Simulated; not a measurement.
## Dielectric response of SiC (10-10) films

How well do thin wurtzite SiC (10-10) films screen a perpendicular field?

Program: an electronic-structure code. Level of theory: plane-wave DFT, r2SCAN, built-in PAW, in the first sound run; inputs show where later runs differ. Results are calculated unless marked as measured.

## 1. The structure

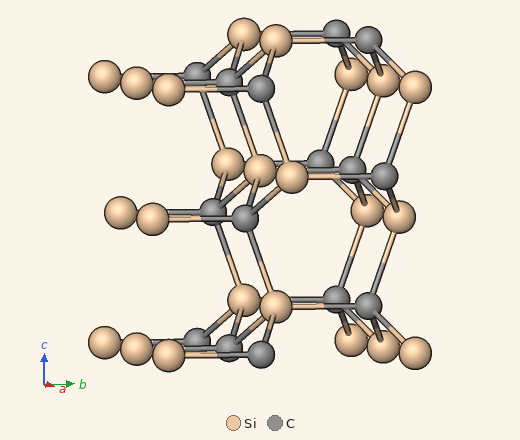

The cell as given, from the side, with the c axis up (silicon light orange, carbon grey). 2×1×1 cells are drawn. Some periodic images of atoms are drawn too.

The cell holds 12 atoms: 6 Si and 6 C. Cell: a = 3.080 Å, b = 5.050 Å, c = 24.224 Å, α = 90.0°, β = 90.0°, γ = 90.0°. It derives from SiC (wurtzite SiC). Vacuum lies along c.

## 2. Relaxing the film, 12 atoms, units 3

The structure is relaxed first, because levels and dipoles at a surface follow the positions of the outer atoms.

input.yaml

```yaml
crystal:
  lattice:
    - [3.08, 0.0, 0.0]
    - [0.0, 5.05, 0.0]
    - [0.0, 0.0, 24.2238359019]
  atoms:
    - { symbol: Si, position: [0.0, 0.0, 0.3715348814] }
    - { symbol: C, position: [0.0, 0.375, 0.3715348814] }
    - { symbol: Si, position: [0.5, 0.5, 0.408239201] }
    - { symbol: C, position: [0.5, 0.875, 0.408239201] }
    - { symbol: Si, position: [0.5, 0.0, 0.4816478402] }
    - { symbol: C, position: [0.5, 0.375, 0.4816478402] }
    - { symbol: Si, position: [0.0, 0.5, 0.5183521598] }
    - { symbol: C, position: [0.0, 0.875, 0.5183521598] }
    - { symbol: Si, position: [0.0, 0.0, 0.591760799] }
    - { symbol: C, position: [0.0, 0.375, 0.591760799] }
    - { symbol: Si, position: [0.5, 0.5, 0.6284651186] }
    - { symbol: C, position: [0.5, 0.875, 0.6284651186] }
kpoints:
  mp_grid: { grid: [8, 6, 1] }
hamiltonian:
  xc: r2scan
scf:
  occupations: { method: fixed }
  convergence: { dr2_threshold: 1.0e-09 }
efield:
  axis: 3
  dipole_correction: true
  ramp_position: 0.97
  ramp_width: 0.06
relax:
  f_tol: 0.003
  max_steps: 100
output:
  write_potential: true
  write_density: true
  volumetric_format: npy
```

On the command line:

```
$ dft run input.yaml --threads 8 --pin off --max-ram 12288MiB --backend cpu --events-out ev --progress --plain --runs-dir out
```

Numbers of over 12 decimals in the logs are rounded to 6 here.

The log of the run:

```text
Engine: dft, aarch64-unknown-linux-gnu
Pseudopotentials: kind: paw
Pseudopotential: Si, paw, valence charge 4, recommended cutoff 500 eV (meta_gga), Si.paw
Pseudopotential: C, paw, valence charge 4, recommended cutoff 500 eV (meta_gga), C.paw
Functional definition: r2SCAN
  parameter k0 = 0.174
  parameter k1 = 0.065
  parameter a1 = 4.9479
  exchange = r2scan_x(k0 = k0, k1 = k1, a1 = a1)
  correlation = r2scan_c
Crystal: 12 atoms, lattice volume = 376.778 Å³
Basis set: ecut = 500 eV, 9633 PW (Γ), exchange–correlation on 96×160×720 points (64 copies of the dense FFT grid, shifted against one another)
Bands: 36, of which v1, the nominal top of the filled ones, is band 24 counted from 1 (23 counted from 0)
Symmetry: 2 space group operations
k-points: 20 of 48 (time reversal used)
Non-local potential: Si, projectors of the file, l = 0: 2, l = 1: 2, l = 2: 2
Non-local potential: C, projectors of the file, l = 0: 2, l = 1: 2, l = 2: 1
PAW form: soft (Blöchl's): semilocal exchange-correlation on the pseudo side does not see the compensation charge
PAW frozen core: Si, regenerated for the run's functional (the file was generated under x = pbe(κ = 0.804, μ = 0.219515), c = pbe(β = 0.066725))
PAW frozen core: C, regenerated for the run's functional (the file was generated under x = pbe(κ = 0.804, μ = 0.219515), c = pbe(β = 0.066725))
PAW one-centre angular grid: Si, 302 points (default); XC on 160 Gauss nodes
PAW one-centre angular grid: C, 302 points (default); XC on 239 of its mesh's 2573 points in the sphere
Initial density: superposition of atomic densities (neutral atoms: chi_scale 0, normalization atom), corrected by the library's trained network
Initial wavefunctions: pseudopotential atomic-orbital guess
Functional: x = r2scan, c = r2scan; τ floored in thin density (d = 2e-4 eV/Å³)
SCF iter   1: F=—  HF=-5341.229367 eV  |F-HF|=—  |Δ(HF+E_count)|=         —  Δρ=5.47e-3  dr2=1.02e-1  dr2_τ=9.91e-1  ethr=1.77e-3  p=0.000 e·Å  D=1.09e-14 V/Å  ΔV_dip=-0.00 eV  dr2_dipole=9.82e-8  V_vac-E_F(+/−)=5.44/5.44 eV  ⟨swp⟩=5.2  Hψ=3478  notcnv=0  defer=200
efield: sawtooth ramp at fractional position 0.9700 (set: `efield.ramp_position`, or a place that a band, a saddle search or an elastic batch's reference lends), width 0.0600; the density the first Hamiltonian is built on has a dipole p = 0.000 e·Å; the dipole correction subtracts the counter field D = 1.09e-14 V/Å, which shifts the + side's vacuum level by -0.00 eV against the − side's; the planar-averaged density in the ramp window peaks in size at 1.9e-6 e/Å³
preconditioner: auto → Resta (q_TF=auto, 1.935 Å⁻¹)  ε∞=2.4  [insulator: Δε(μ)=0.764 eV  Ē_g=11.377 eV  n_scr=36 (ndim 8)  ℏωp=13.3 eV  f_vac=0.581  ε∞_Penn≈2.4  vacuum switching on, ρ_ref=9.4e-3 e/Å³]
SCF iter   2: F=—  HF=-5341.476974 eV  |F-HF|=—  |Δ(HF+E_count)|=   2.48e-1  Δρ=3.75e-3  dr2=3.77e-2  dr2_τ=9.51e-4  ethr=2.13e-4  p=-0.000 e·Å  D=-6.36e-5 V/Å  ΔV_dip=0.00 eV  dr2_dipole=6.61e-7  V_vac-E_F(+/−)=5.36/5.36 eV  ⟨swp⟩=2.7  Hψ=1426  notcnv=0  defer=200  κ⁻¹=1.0e0(r=1)
SCF iter   3: F=—  HF=-5341.475137 eV  |F-HF|=—  |Δ(HF+E_count)|=   1.84e-3  Δρ=1.96e-3  dr2=1.09e-2  dr2_τ=4.69e-4  ethr=7.86e-5  p=0.000 e·Å  D=9.34e-5 V/Å  ΔV_dip=-0.00 eV  dr2_dipole=9.76e-7  V_vac-E_F(+/−)=5.44/5.44 eV  ⟨swp⟩=2.9  Hψ=1004  notcnv=0  defer=200  κ⁻¹=2.6e-2(r=2)
SCF iter   4: F=—  HF=-5341.475411 eV  |F-HF|=—  |Δ(HF+E_count)|=   2.74e-4  Δρ=1.13e-3  dr2=3.13e-3  dr2_τ=1.16e-4  ethr=2.27e-5  p=-0.000 e·Å  D=-1.08e-4 V/Å  ΔV_dip=0.00 eV  dr2_dipole=1.50e-6  V_vac-E_F(+/−)=5.44/5.43 eV  ⟨swp⟩=2.7  Hψ=1004  notcnv=0  defer=200  κ⁻¹=4.5e-3(r=3)
SCF iter   5: F=—  HF=-5341.475733 eV  |F-HF|=—  |Δ(HF+E_count)|=   3.22e-4  Δρ=1.42e-4  dr2=8.10e-5  dr2_τ=3.09e-6  ethr=6.53e-6  p=0.000 e·Å  D=1.64e-4 V/Å  ΔV_dip=-0.00 eV  dr2_dipole=3.24e-6  V_vac-E_F(+/−)=5.45/5.46 eV  ⟨swp⟩=2.9  Hψ=1085  notcnv=0  defer=200  κ⁻¹=2.9e-4(r=4)
SCF iter   6: F=—  HF=-5341.475761 eV  |F-HF|=—  |Δ(HF+E_count)|=   2.78e-5  Δρ=7.01e-5  dr2=2.28e-5  dr2_τ=5.66e-7  ethr=1.69e-7  p=-0.000 e·Å  D=-1.58e-4 V/Å  ΔV_dip=0.00 eV  dr2_dipole=3.05e-6  V_vac-E_F(+/−)=5.46/5.46 eV  ⟨swp⟩=2.7  Hψ=1235  notcnv=0  defer=200  κ⁻¹=4.1e-5(r=5)
SCF iter   7: F=—  HF=-5341.475772 eV  |F-HF|=—  |Δ(HF+E_count)|=   1.03e-5  Δρ=3.44e-5  dr2=1.02e-5  dr2_τ=1.26e-7  ethr=4.74e-8  p=0.000 e·Å  D=1.54e-4 V/Å  ΔV_dip=-0.00 eV  dr2_dipole=2.86e-6  V_vac-E_F(+/−)=5.46/5.46 eV  ⟨swp⟩=2.5  Hψ=991  notcnv=0  defer=193  κ⁻¹=1.9e-5(r=6)
SCF iter   8: F=—  HF=-5341.475776 eV  |F-HF|=—  |Δ(HF+E_count)|=   3.99e-6  Δρ=1.51e-5  dr2=9.89e-7  dr2_τ=3.72e-8  ethr=2.12e-8  p=-0.000 e·Å  D=-1.96e-5 V/Å  ΔV_dip=0.00 eV  dr2_dipole=4.60e-8  V_vac-E_F(+/−)=5.46/5.46 eV  ⟨swp⟩=2.6  Hψ=964  notcnv=0  defer=184  κ⁻¹=1.3e-6(r=7)
SCF iter   9: F=—  HF=-5341.475756 eV  |F-HF|=—  |Δ(HF+E_count)|=   1.93e-5  Δρ=4.55e-6  dr2=8.78e-8  dr2_τ=1.82e-9  ethr=2.06e-9  p=0.000 e·Å  D=7.37e-7 V/Å  ΔV_dip=-0.00 eV  dr2_dipole=6.53e-11  V_vac-E_F(+/−)=5.46/5.46 eV  ⟨swp⟩=2.0  Hψ=1161  notcnv=0  defer=177  κ⁻¹=1.3e-7(r=8)
SCF iter  10: F=—  HF=-5341.475756 eV  |F-HF|=—  |Δ(HF+E_count)|=   1.50e-7  Δρ=1.71e-6  dr2=1.27e-8  dr2_τ=3.19e-10  ethr=1.83e-10  p=0.000 e·Å  D=1.03e-7 V/Å  ΔV_dip=-0.00 eV  dr2_dipole=3.95e-13  V_vac-E_F(+/−)=5.46/5.46 eV  ⟨swp⟩=2.1  Hψ=1063  notcnv=0  defer=177  κ⁻¹=5.4e-7(r=8)
SCF iter  11: F=—  HF=-5341.475756 eV  |F-HF|=—  |Δ(HF+E_count)|=   2.43e-8  Δρ=5.63e-7  dr2=1.28e-9  dr2_τ=4.18e-11  ethr=2.65e-11  p=-0.000 e·Å  D=-2.05e-7 V/Å  ΔV_dip=0.00 eV  dr2_dipole=1.57e-12  V_vac-E_F(+/−)=5.46/5.46 eV  ⟨swp⟩=2.7  Hψ=1028  notcnv=0  defer=177  κ⁻¹=2.9e-7(r=8)
SCF iter  12: F=-5341.475756 eV  HF=-5341.475756 eV  |F-HF|=3.69e-10  |Δ(HF+E_count)|=   2.16e-9  Δρ=2.78e-7  dr2=3.21e-10  dr2_τ=1.35e-11  ethr=2.08e-12  p=0.000 e·Å  D=1.28e-7 V/Å  ΔV_dip=-0.00 eV  dr2_dipole=6.50e-13  V_vac-E_F(+/−)=5.46/5.46 eV  ⟨swp⟩=9.1  Hψ=4258  notcnv=0
SCF 1 converged in 12 iterations: F = -5341.475756 eV  dr2 = 3.21e-10
  greatest PAW one-centre occupation: 0.664 electrons in one spin orbital (limit 2), on the C atom at site 9 (counted from 0), in its partial waves of l = 0
relax step   1: F+E_penalty+E_count = -5341.47575639 eV  Δ(F+E_penalty+E_count) = +0.000e0 eV  max|allowed force component| = 2.598e0 eV/Å  Δτ_max = 0.0000 Å  (12 SCF iters, accepted)
Initial density: handed on by an earlier stage of this run
Initial wavefunctions: those handed on with the density
iter 1 solved again at ethr=1.18e-3 eV; its pass at ethr=3.10e-3 eV (dr2=5.65e-1 eV) is discarded
[...]
SCF iter   2: F=—  HF=-5342.970093 eV  |F-HF|=—  |Δ(HF+E_count)|=   6.67e-8  Δρ=1.56e-5  dr2=8.81e-7  dr2_τ=1.28e-8  ethr=1.73e-8  p=-0.000 e·Å  D=-2.29e-7 V/Å  ΔV_dip=0.00 eV  dr2_dipole=6.12e-13  V_vac-E_F(+/−)=5.55/5.55 eV  ⟨swp⟩=2.6  Hψ=1279  notcnv=0  defer=126  κ⁻¹=1.0e0(r=1)
SCF iter   3: F=—  HF=-5342.970073 eV  |F-HF|=—  |Δ(HF+E_count)|=   1.99e-5  Δρ=6.42e-6  dr2=9.91e-8  dr2_τ=3.16e-9  ethr=1.84e-9  p=-0.000 e·Å  D=-4.01e-8 V/Å  ΔV_dip=0.00 eV  dr2_dipole=4.48e-13  V_vac-E_F(+/−)=5.55/5.55 eV  ⟨swp⟩=2.6  Hψ=1053  notcnv=0  defer=123  κ⁻¹=4.4e-2(r=2)
SCF iter   4: F=—  HF=-5342.970073 eV  |F-HF|=—  |Δ(HF+E_count)|=   1.40e-8  Δρ=2.41e-6  dr2=1.40e-8  dr2_τ=5.99e-10  ethr=2.06e-10  p=-0.000 e·Å  D=-2.09e-7 V/Å  ΔV_dip=0.00 eV  dr2_dipole=5.11e-13  V_vac-E_F(+/−)=5.55/5.55 eV  ⟨swp⟩=2.5  Hψ=1093  notcnv=0  defer=123  κ⁻¹=4.3e-3(r=3)
SCF iter   5: F=—  HF=-5342.970073 eV  |F-HF|=—  |Δ(HF+E_count)|=   5.44e-9  Δρ=1.07e-6  dr2=2.46e-9  dr2_τ=9.84e-11  ethr=2.91e-11  p=-0.000 e·Å  D=-5.45e-8 V/Å  ΔV_dip=0.00 eV  dr2_dipole=2.80e-13  V_vac-E_F(+/−)=5.55/5.55 eV  ⟨swp⟩=2.6  Hψ=1059  notcnv=0  defer=123  κ⁻¹=3.8e-4(r=4)
SCF iter   6: F=-5342.970073 eV  HF=-5342.970073 eV  |F-HF|=4.91e-11  |Δ(HF+E_count)|=   1.63e-9  Δρ=2.28e-7  dr2=1.23e-10  dr2_τ=9.77e-12  ethr=2.08e-12  p=-0.000 e·Å  D=-1.93e-7 V/Å  ΔV_dip=0.00 eV  dr2_dipole=3.17e-13  V_vac-E_F(+/−)=5.55/5.55 eV  ⟨swp⟩=9.0  Hψ=4431  notcnv=0
SCF 8 converged in 6 iterations: F = -5342.970073 eV  dr2 = 1.23e-10
relax step   8: F+E_penalty+E_count = -5342.97007313 eV  Δ(F+E_penalty+E_count) = -5.703e-6 eV  max|allowed force component| = 7.407e-4 eV/Å  Δτ_max = 0.0005 Å  (6 SCF iters, accepted)
NSCF: frozen V_eff on 20 k-points
the band table was solved once a step of the walk had ended and its energy, with any forces and stress, was formed, with the checks that follow a solve (5889 applications of the Hamiltonian). They found nothing against the state; the energy, forces and stress were not computed again (output.eigenvalues in the input reference)
iter 1 solved again at ethr=1.00e-12 eV; its pass at ethr=3.10e-3 eV (dr2=1.22e-10 eV) is discarded
SCF iter   1: F=—  HF=-5342.970073 eV  |F-HF|=—  |Δ(HF+E_count)|=         —  Δρ=2.28e-7  dr2=1.23e-10  dr2_τ=9.76e-12  ethr=1.00e-12  p=-0.000 e·Å  D=-1.93e-7 V/Å  ΔV_dip=0.00 eV  dr2_dipole=3.20e-13  V_vac-E_F(+/−)=5.55/5.55 eV  ⟨swp⟩=2.1  Hψ=2641  notcnv=0
efield: sawtooth ramp at fractional position 0.9700 (kept from the solve that this one continues, or follows in the run), width 0.0600; the density the first Hamiltonian is built on has a dipole p = -0.000 e·Å; the dipole correction subtracts the counter field D = -1.93e-7 V/Å, which shifts the + side's vacuum level by +0.00 eV against the − side's; the planar-averaged density in the ramp window peaks in size at 4.3e-9 e/Å³
preconditioner: auto → Resta (q_TF=auto, 1.935 Å⁻¹)  ε∞=2.3  [insulator: Δε(μ)=1.655 eV  Ē_g=11.754 eV  n_scr=36 (ndim 8)  ℏωp=13.3 eV  f_vac=0.600  ε∞_Penn≈2.3  vacuum switching on, ρ_ref=1.0e-2 e/Å³]
SCF iter   2: F=-5342.970073 eV  HF=-5342.970073 eV  |F-HF|=7.09e-11  |Δ(HF+E_count)|=  4.18e-11  Δρ=1.19e-7  dr2=3.34e-11  dr2_τ=9.96e-13  ethr=1.00e-12  p=-0.000 e·Å  D=-6.82e-8 V/Å  ΔV_dip=0.00 eV  dr2_dipole=1.69e-13  V_vac-E_F(+/−)=5.55/5.55 eV  ⟨swp⟩=8.0  Hψ=3684  notcnv=0
SCF 9 converged in 2 iterations: F = -5342.970073 eV  dr2 = 3.34e-11
NSCF: frozen V_eff on 20 k-points
the band table was solved once a step of the walk had ended and its energy, with any forces and stress, was formed, with the checks that follow a solve (3699 applications of the Hamiltonian). They found nothing against the state; the energy, forces and stress were not computed again (output.eigenvalues in the input reference)
WARN: The output density's exchange-correlation potential varies sharply where the density is thin. Do not read a vacuum level from v_tot or v_xc, or from such a field of the output density. On a cell that repeats whose density bears no net charge and no dipole along the vacuum's axis use v_es (v_loc + v_h of the components); under efield.dipole_correction with no amplitude use v_es + v_field, which holds any externa [...]
SCF converged after 2 iterations
Stability not checked: this state was not tested for a lower state beside it, because the mixer in use, unlike msr1, does not test its closes by its own steps (another_mixer; see scf.mixing.algorithm and scf.lower_state_search)
Free energy (F): -5342.970073 eV
Harris-Foulkes:  -5342.970073 eV  (|F-HF|=7.09e-11)
Internal energy: -5342.970073 eV  (E = F + TS)
E sigma→0 (E₀):  -5342.970073 eV
Fermi energy:    -0.534020 eV
Dipole field:    D = -0.000000 V/Å  (p = -0.000001 e·Å, saw-weighted, corrected)
Work function:   Φ+ = 5.5455 eV   Φ− = 5.5455 eV
Levels:          The Fermi level and band energies are counted from a zero that moves with the ramp; work functions are not
--- Per-component energies (eV) ---
  E_band       = -329.369750
  E_kinetic    = 810.026457
  E_local      = -25949.851770  (includes V_loc(G=0)·N_el)
  E_nonlocal   = 305.342245
  E_hartree    = 12616.452212
  E_xc         = -604.412898
  E_vxc        = -707.492475  (∫ρ·V_xc dr)
  E_paw        = -3721.512160  (= ΣΔE_a)
  E_vpaw       = -54.413179  (= ΣTr[D̂ρ^β])
  E_aug_tail   = 0.000051  (compensation charges beyond the density's cutoff)
  E_vtau       = 34.114714  (kinetic-family band-sum trace: ∫τ·v_τ [+ j·A + Jᵃ·Aᵃ] dr)
  E_efield     = 0.000000  (sawtooth field / dipole correction)
  E_vefield    = 0.000000  (∫n·V_field dr)
  E_ewald      = 11201.593029
  E_core_change = -0.607240  (= ΣΔE_core)
  E_smearing   = -0.000000  (= −TS)
  E_closure    = -0.000000  (closes the sum)
  Σ components = -5342.970073   (vs F -5342.970073, Δ=0.00e0)
--- Forces (eV/Å), atoms counted from 1 ---
  atom   1  Si     0.00000000    -0.00030129     0.00027690
  atom   2  C      0.00000000     0.00074300     0.00004936
  atom   3  Si     0.00000000     0.00009551    -0.00039275
  atom   4  C      0.00000000    -0.00052270    -0.00008641
  atom   5  Si     0.00000000    -0.00007369     0.00002592
  atom   6  C      0.00000000     0.00007003     0.00030821
  atom   7  Si     0.00000000    -0.00007390    -0.00001759
  atom   8  C      0.00000000     0.00006966    -0.00031501
  atom   9  Si     0.00000000     0.00009682     0.00039623
  atom  10  C      0.00000000    -0.00052255     0.00008104
  atom  11  Si     0.00000000    -0.00030285    -0.00027495
  atom  12  C      0.00000000     0.00074411    -0.00005065
  max |Σ_I F_I| component: 2.22e-5 eV/Å
--- Band table (eV; the first three rows and the last of 20) ---
  k-point 0: bands = [... 20 lower, -1.3776, -1.2965, -0.9997, -0.5560, 2.1536, 2.4085, 2.9104, 3.5469, ... 8 higher]
  k-point 1: bands = [... 20 lower, -1.8104, -1.4117, -1.1403, -0.6888, 2.1224, 2.4296, 2.8338, 3.3138, ... 8 higher]
  k-point 2: bands = [... 20 lower, -2.0794, -1.4903, -1.4671, -0.8830, 1.9862, 2.2227, 3.0691, 3.2294, ... 8 higher]
  k-point 19: bands = [... 20 lower, -2.8596, -2.8596, -1.0336, -1.0336, 1.1213, 1.1214, 3.5332, 3.5332, ... 8 higher]
--- Relaxed structure (8 steps of the walk, 7 accepted, 0 SCFs on fresh bases) ---
  F+E_penalty+E_count = -5342.97007313 eV   max|allowed force component| = 7.407e-4 eV/Å
  atoms:
    - { symbol: Si, position: [0.0, 0.023471, 0.382163] }
    - { symbol: C, position: [0.0, 0.364084, 0.375802] }
    - { symbol: Si, position: [0.5, 0.491799, 0.405208] }
    - { symbol: C, position: [0.5, 0.865365, 0.406557] }
    - { symbol: Si, position: [0.5, 0.00296731, 0.482870] }
    - { symbol: C, position: [0.5, 0.377313, 0.482216] }
    - { symbol: Si, position: [0.0, 0.502967, 0.517130] }
    - { symbol: C, position: [0.0, 0.877313, 0.517784] }
    - { symbol: Si, position: [0.0, -0.00820097, 0.594792] }
    - { symbol: C, position: [0.0, 0.365365, 0.593443] }
    - { symbol: Si, position: [0.5, 0.523471, 0.617837] }
    - { symbol: C, position: [0.5, 0.864085, 0.624198] }
```

Elapsed: 55 s, on 8 threads of Arm Neoverse V2, shared host; peak memory 1.7 GiB.

The steps of the relaxation:

```csv
step,energy less that of the first step (eV),largest force component (eV/Å)
1,0.0000,2.5980
2,-1.0709,1.7233
3,-1.3796,2.0186
4,-1.4895,0.1394
5,-1.4889,0.1857
6,-1.4942,0.0297
7,-1.4943,0.0051
8,-1.4943,0.0007
```

Relaxation step 5 was tried and not accepted.

The run keeps the 2 symmetry operations that it works with, so distortions that break them were not tested.

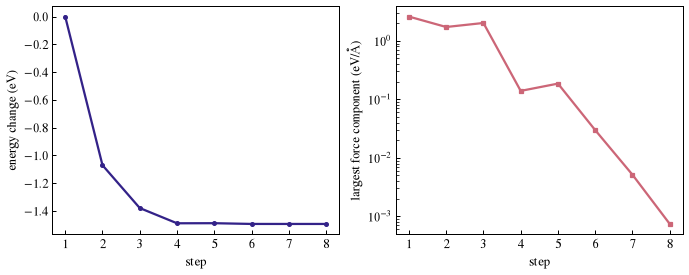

Energy and largest force along the relaxation.

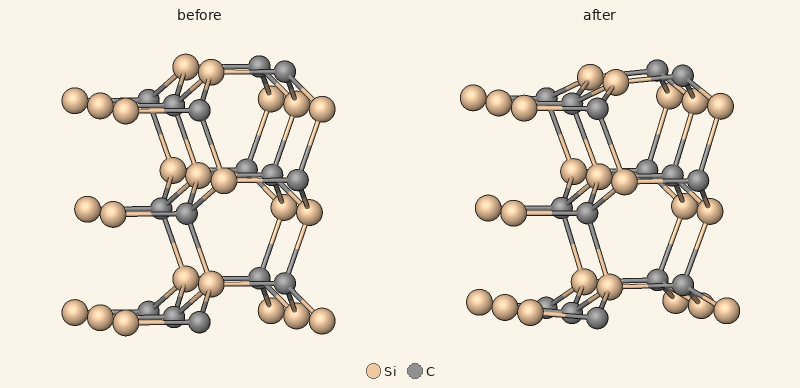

The structure before and after the relaxation, drawn at the same scale.

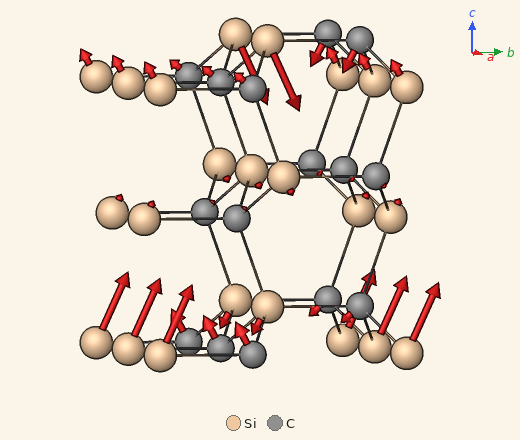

Displacements in the relaxation, exaggerated; the longest in the cell stands for 0.28 Å. 2×1×1 cells are drawn. Some periodic images of atoms are drawn too.

The atoms that moved most (Å):

```csv
atom,dx,dy,dz,length
Si11,0.000,0.119,-0.257,0.283
Si1,0.000,0.119,0.257,0.283
C2,0.000,-0.055,0.103,0.117
C12,0.000,-0.055,-0.103,0.117
Si3,0.000,-0.041,-0.073,0.084
Si9,0.000,-0.041,0.073,0.084
C10,0.000,-0.049,0.041,0.063
C4,0.000,-0.049,-0.041,0.063
```

Numbers from this step:

* gap on the k-mesh: 1.655 eV
* dipole along the normal: -9.82e-7 e·Å
* ionisation energy, upper face: 5.546 eV
* electron affinity, upper face: 3.890 eV

Running mean over 2.667 Å of the planar mean; the ramp of the sawtooth is left out. The electron's electrostatic potential energy less the highest filled level by z:

```csv
z (Å),electron's electrostatic potential energy less the highest filled level (eV)
3,5.55
4,5.55
5,5.54
6,5.52
7,5.08
8,0.421
9,-6.41
10,-8.20
11,-8.10
12,-7.80
13,-7.89
14,-8.47
15,-7.04
16,-1.37
17,4.66
18,5.49
19,5.54
20,5.55
21,5.55
```

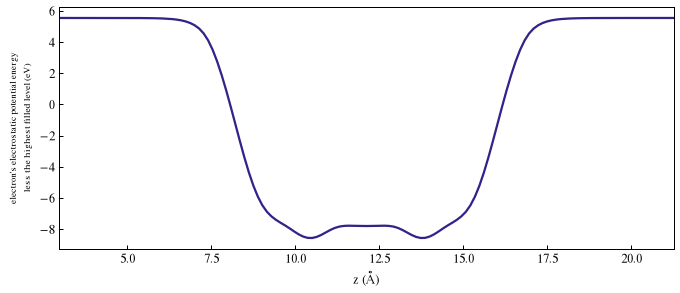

Electron's electrostatic potential energy less the highest filled level, plotted against z.

The relaxation took 8 steps and lowered the energy by 1.5 eV; the largest force on the free atoms ends at 7.4e-4 eV/Å.

The gap is 1.66 eV, with the valence edge 5.55 eV and the conduction edge 3.89 eV under the upper vacuum level.

(Part 1 of 5 ends here.)

[Logs are printed without paths, hosts, clocks, repeated set-up lines and the standing remarks that a program may print on its own settings, such as how far it seeks lower states.]

[Hosts, paths, dates, database ids (printed as entryN), source tags and the programs' standing remarks are cut or masked in the printed files.]

[Maps of the electrostatic potential energy from the program leave out the sawtooth potential of an applied field or a dipole correction, so their vacuum need not be flat; planar profiles and work functions include it.]
